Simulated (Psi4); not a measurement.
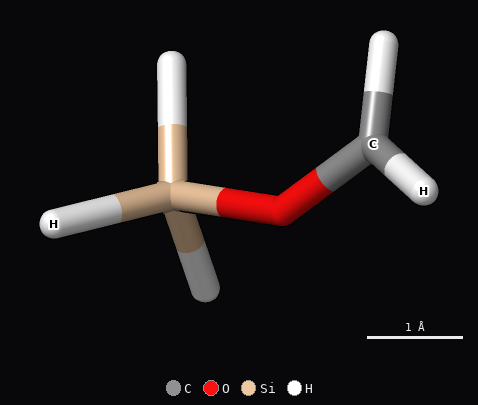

**Figure 1.** The input geometry (stick view, seen at a tilt).

## Single-point calculation of CH₅OSi (charge +1)

- system: CH₅OSi, charge +1
- method: wB97X-V/6-311+G**, RKS (Psi4 1.11)

The geometry is that of the parent species in another charge or spin state. The geometry comes from this level: GFN2-xTB.

### Input file (job.inp)
```
memory 1.6 GB

molecule molecule1 {
  1 1
  C     -1.09966943     1.56125393    -2.29548812
  O     -0.02352709    -0.38777180    -1.11945486
  Si     0.80199977    -1.26194021     1.70213301
  H     -1.21560412     1.45779142    -4.31571873
  H     -1.58251335     3.23645834    -1.26158116
  H      0.20416601     0.66934099     3.58794740
  H      3.52583211    -1.68667505     1.53651741
  H     -0.61066500    -3.58847653     2.16564504
  units au
  symmetry c1
}

set globals {
  basis 6-311+G**
  puream true
  e_convergence 1e-09
  d_convergence 1e-08
  scf_type pk
  dft_radial_points 99
  dft_spherical_points 590
}

e_tot = energy('wb97x-v')
```

Hardware: 1 thread of AMD EPYC (Zen 5), 16 GiB of memory available, shared host.

Run as:
```bash
psi4 -n 1 job.inp job.out
```

### Output
```
Psi4 1.11 release

   => Loading Basis Set <=

    Name: 6-311+G**
    Role: ORBITAL
    Keyword: BASIS

         ---------------------------------------------------------
                                   SCF
                              RKS Reference
                        1 Threads,   1525 MiB Core
         ---------------------------------------------------------

  ==> Geometry <==

    Molecular point group: c1
    Full point group: C1

    Geometry (in Bohr), charge = 1, multiplicity = 1:

       Center              X                  Y                   Z               Mass
    ------------   -----------------  -----------------  -----------------  -----------------
         C           -1.250279581225     1.933046222103    -2.359332717376    12.000000000000
         O           -0.174137241225    -0.015979507897    -1.183299457376    15.994914619570
         SI           0.651389618775    -0.890147917897     1.638288412624    27.976926534650
         H           -1.366214271225     1.829583712103    -4.379563327376     1.007825032230
         H           -1.733123501225     3.608250632103    -1.325425757376     1.007825032230
         H            0.053555858775     1.041133282103     3.524102802624     1.007825032230
         H            3.375221958775    -1.314882757897     1.472672812624     1.007825032230
         H           -0.761275151225    -3.216684237897     2.101800442624     1.007825032230

  Running in c1 symmetry.

  Rotational constants: A =      1.62328  B =      0.18639  C =      0.17772 [cm^-1]
  Rotational constants: A =  48664.80212  B =   5587.73835  C =   5327.94414 [MHz]
  Nuclear repulsion =  110.796601423449161

  Charge       = 1
  Multiplicity = 1
  Electrons    = 32
  Nalpha       = 16
  Nbeta        = 16

  ==> Algorithm <==

  SCF Algorithm Type is PK.
  DIIS enabled.
  MOM disabled.
  Fractional occupation disabled.
  Guess Type is SAD.
  Energy threshold   = 1.00e-09
  Density threshold  = 1.00e-08
  Integral threshold = 1.00e-12

  ==> Primary Basis <==

  Basis Set: 6-311+G**
    Blend: 6-311+G**
    Number of shells: 54
    Number of basis functions: 104
    Number of Cartesian functions: 107
    Spherical Harmonics?: true
    Max angular momentum: 2

  ==> DFT Potential <==

   => LibXC <=

    Version 7.1.2

   => Composite Functional: WB97X-V <=

    wB97X-V Hyb-GGA Exchange-Correlation Functional

    Deriv               =              1
    GGA                 =           TRUE
    Meta                =          FALSE

    Exchange Hybrid     =           TRUE
    MP2 Hybrid          =          FALSE

   => Exchange-Correlation Functionals <=

    1.0000   wB97X-V range-separated functional

   => Exact (HF) Exchange <=

    0.8330            HF,LR [omega = 0.3000]
    0.1670               HF

   => LibXC Density Thresholds  <==

    XC_HYB_GGA_XC_WB97X_V:  1.00E-14

   => VV10 Non-Local Parameters <=

    VV10 B              =     6.0000E+00
    VV10 C              =     1.0000E-02

   => Molecular Quadrature <=

    Radial Scheme          =       TREUTLER
    Pruning Scheme         =           NONE
    Nuclear Scheme         =       TREUTLER

    Blocking Scheme        =         OCTREE
    BS radius alpha        =              1
    Pruning alpha          =              1
    Radial Points          =             99
    Spherical Points       =            590
    Total Points           =         448164
    Total Blocks           =           3218
    Max Points             =            256
    Max Functions          =            103
    Weights Tolerance      =       1.00E-15

  ==> Integral Setup <==

  Using in-core PK algorithm.
   Calculation information:
      Number of atoms:                   8
      Number of AO shells:              54
      Number of primitives:             93
      Number of atomic orbitals:       107
      Number of basis functions:       104

      Integral cutoff                 1.00e-12
      Number of threads:                 1

  Performing in-core PK
  Using 44725590 doubles for integral storage.
  We computed 999738 shell quartets total.
  Whereas there are 1103355 unique shell quartets.

  Computing range-separated integrals for PK
  We computed 999738 wK shell quartets total.
  Whereas there are 1103355 wK unique shell quartets.

  ==> DiskJK: Disk-Based J/K Matrices <==

    J tasked:                  Yes
    K tasked:                  Yes
    wK tasked:                 Yes
    Omega:               3.000E-01
    Memory [MiB]:              892
    Schwarz Cutoff:          1E-12

  Cached 20.0% of DFT collocation blocks in 0.208 [GiB].

  Minimum eigenvalue in the overlap matrix is 1.5602346344E-03.
  Reciprocal condition number of the overlap matrix is 2.0890800688E-04.
    Using symmetric orthogonalization.

  ==> Pre-Iterations <==

  SCF Guess: Superposition of Atomic Densities via on-the-fly atomic UHF (no occupation information).

   -------------------------
    Irrep   Nso     Nmo
   -------------------------
     A        104     104
   -------------------------
    Total     104     104
   -------------------------

  ==> Iterations <==

                        Total Energy        Delta E     RMS |[F,P]|

   @RKS iter SAD:  -405.05008317971959   -4.05050e+02   0.00000e+00
   @RKS iter   1:  -405.38823226218528   -3.38149e-01   4.09892e-03 ADIIS/DIIS
   @RKS iter   2:  -405.38144603041616    6.78623e-03   4.40059e-03 ADIIS/DIIS
   @RKS iter   3:  -405.44939776266494   -6.79517e-02   7.83041e-04 ADIIS/DIIS
   @RKS iter   4:  -405.45175705962129   -2.35930e-03   1.12349e-04 ADIIS/DIIS
   @RKS iter   5:  -405.45183468429104   -7.76247e-05   2.16077e-05 DIIS
   @RKS iter   6:  -405.45183834779141   -3.66350e-06   5.11396e-06 DIIS
   @RKS iter   7:  -405.45183859822146   -2.50430e-07   1.44238e-06 DIIS
   @RKS iter   8:  -405.45183861660274   -1.83813e-08   2.54624e-07 DIIS
   @RKS iter   9:  -405.45183861742487   -8.22126e-10   5.16092e-08 DIIS
   @RKS iter  10:  -405.45183861747847   -5.36033e-11   1.72195e-08 DIIS
   @RKS iter  11:  -405.45183861748961   -1.11413e-11   6.39905e-09 DIIS
  Energy and wave function converged.

  ==> Post-Iterations <==

   Electrons on quadrature grid:
      Ntotal   =   31.9999994981 ; deviation = -5.019e-07

    Orbital Energies [Eh]
    ---------------------

    Doubly Occupied:

       1A    -66.345421     2A    -19.553776     3A    -10.693364
       4A     -5.607304     5A     -3.961914     6A     -3.954640
       7A     -3.954354     8A     -1.491030     9A     -1.112724
      10A     -0.957957    11A     -0.899533    12A     -0.818787
      13A     -0.802610    14A     -0.734847    15A     -0.637220
      16A     -0.636770

    Virtual:

      17A     -0.281927    18A     -0.118629    19A     -0.093038
      20A     -0.065929    21A     -0.062663    22A     -0.058426
      23A     -0.033323    24A     -0.028034    25A     -0.026571
      26A     -0.013412    27A     -0.012491    28A      0.007094
      29A      0.014484    30A      0.061652    31A      0.080234
      32A      0.094960    33A      0.100719    34A      0.131026
      35A      0.159413    36A      0.172579    37A      0.181421
      38A      0.208211    39A      0.257827    40A      0.284184
      41A      0.304085    42A      0.309677    43A      0.373938
      44A      0.390850    45A      0.397087    46A      0.452586
      47A      0.488025    48A      0.498872    49A      0.525572
      50A      0.578109    51A      0.696929    52A      0.775470
      53A      0.800466    54A      0.842320    55A      0.855499
      56A      0.893269    57A      0.981075    58A      1.048166
      59A      1.079302    60A      1.119046    61A      1.178522
      62A      1.186427    63A      1.201957    64A      1.252975
      65A      1.277367    66A      1.303697    67A      1.392085
      68A      1.427380    69A      1.536591    70A      1.550431
      71A      1.560975    72A      1.579470    73A      1.610015
      74A      1.670566    75A      1.763035    76A      1.851592
      77A      1.941206    78A      2.058241    79A      2.069920
      80A      2.289083    81A      2.371597    82A      2.423093
      83A      2.459721    84A      2.478470    85A      2.532273
      86A      2.569174    87A      2.610137    88A      2.680712
      89A      2.790952    90A      2.964294    91A      2.986764
      92A      3.304167    93A      3.572314    94A      3.808328
      95A      4.807239    96A      4.884672    97A      5.388420
      98A      5.637514    99A     11.362837   100A     11.363842
     101A     11.430612   102A     23.628754   103A     49.658095
     104A    141.038256

    Final Occupation by Irrep:
              A
    DOCC [    16 ]
    NA   [    16 ]
    NB   [    16 ]

  @RKS Final Energy:  -405.45183861748961

   => Energetics <=

    Nuclear Repulsion Energy =            110.7966014234491610
    One-Electron Energy =                -770.3561133218582881
    Two-Electron Energy =                 280.4225127190171634
    DFT Exchange-Correlation Energy =     -26.4467287783514635
    Empirical Dispersion Energy =           0.0000000000000000
    VV10 Nonlocal Energy =                  0.1318893402538537
    Total Energy =                       -405.4518386174896136

Computation Completed

Properties will be evaluated at   0.000000,   0.000000,   0.000000 [a0]

Properties computed using the SCF density matrix

 Multipole Moments:

 ------------------------------------------------------------------------------------
     Multipole            Electronic (a.u.)      Nuclear  (a.u.)        Total (a.u.)
 ------------------------------------------------------------------------------------

 L = 1.  Multiply by 2.5417464519 to convert [e a0] to [Debye]
 Dipole X            :         -0.5145629           -0.2071559           -0.7217187
 Dipole Y            :          0.3346204            0.9557710            1.2903915
 Dipole Z            :         -1.7578887            0.7072328           -1.0506559
 Magnitude           :                                                    1.8137987

 ------------------------------------------------------------------------------------

	total time  =         89 seconds =       1.48 minutes

    Psi4 run time: 0:01:29.46
```

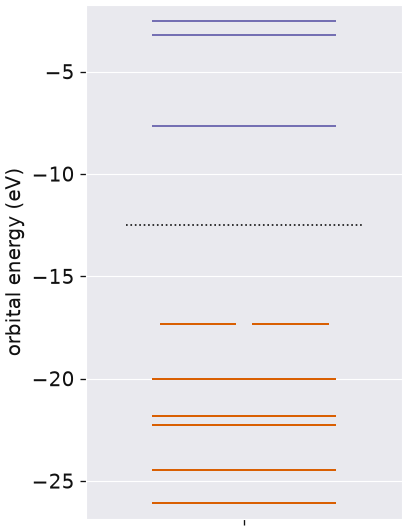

**Figure 2.** Orbital energies near the frontier; the dotted line parts filled from empty levels, and levels within 0.02 eV of each other stand side by side. Highest filled −17.33 eV, lowest empty −7.67 eV, 9.66 eV apart.

### Summary

```csv
quantity,value
outcome,converged
total energy,−405.451839 hartree
basis functions,104
HOMO,−17.33 eV
LUMO,−7.67 eV
wall time,90 s
peak memory,0.8 GiB
```
